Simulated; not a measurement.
# S on the Se site in CdSe: how the atoms around it move

S on the Se site in CdSe, a crystal with space group F4̄3m: neutral, in a supercell of 54 atoms. The atoms were relaxed with r²SCAN.

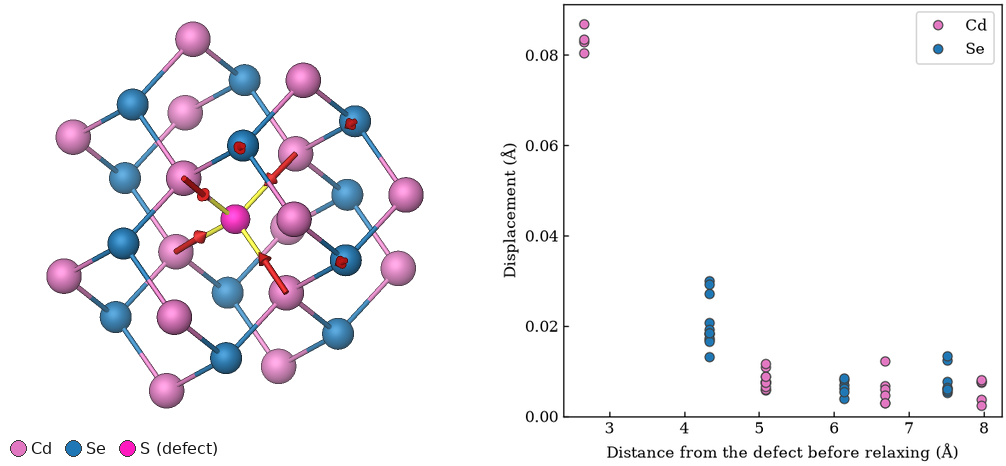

Left: the surroundings of the defect before relaxing, with arrows 17 times as long as the displacements. Right: how far each other atom moves.

The nearest neighbours of the S atom are four Cd. Their distance from it shrinks from 2.66 to 2.57 Å on average. The largest displacement of another atom is 0.09 Å; beyond 6.5 Å, half the shortest distance between a defect and its periodic image, no atom moves by more than 0.02 Å.

Measured cost: 7.9 s on 1 × NVIDIA GB200 (shared by up to 2 runs) with 32 threads of Arm Neoverse V2, shared host (relaxation of atoms, r2SCAN, Cd27Se26S, 54 atoms, k-mesh 1×1×1, cutoff 500 eV).
